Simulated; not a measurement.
Input

```
crystal:
  periodic: [false, false, false]
  atoms:
    - {symbol: O, position_ang: [1.035555, 0.615451, 0.636797]}
    - {symbol: B, position_ang: [0.120859, 0.071677, 0.074303]}
    - {symbol: Cl, position_ang: [-1.156414, -0.687118, -0.711100]}
basis:
  gaussian: {orbitals: def2-TZVPP}
hamiltonian: {xc: pbe0, dispersion: d4}
output: {orbitals: {seedname: orbitals}}
```

Run with:

```sh
dft run in.yaml --threads 2 --pin off --events-out ev --progress --plain --max-ram 32768MiB --backend cpu
```

Geometry: PBE0-D4/def2-TZVP.

Method: RKS PBE0-D4/def2-TZVPP.

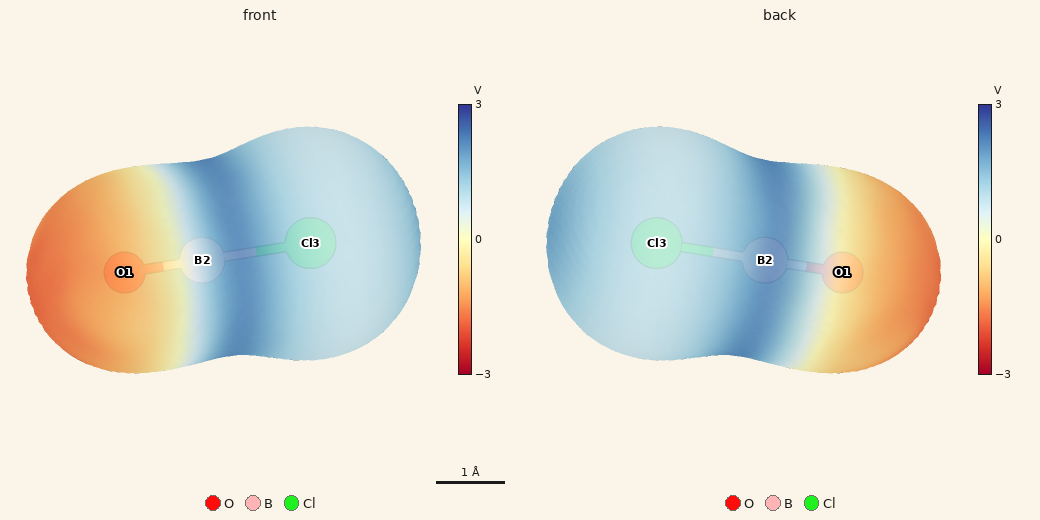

BClO (SMILES O=BCl). The molecular electrostatic potential painted on the density surface at 0.004 e/bohr³, seen from the front and from behind; the colour scale runs from red (negative) to blue (positive).

Q: Describe the electrostatic potential map.

A: The most negative region (about −1.8 V) lies over O1, the most positive (about +2.1 V) over B2. Cl3 shows a σ-hole: about +1.8 V at the tip opposite its bond, against about +0.8 V on its flanks. O1 is a likely acceptor of a hydrogen bond.

Run time: the PBE0-D4/def2-TZVPP single point behind this (3 atoms in its input) needed 0.55 s of wall time on 2 threads of AMD EPYC 7R13. The host was shared with other jobs. The program was a development build.
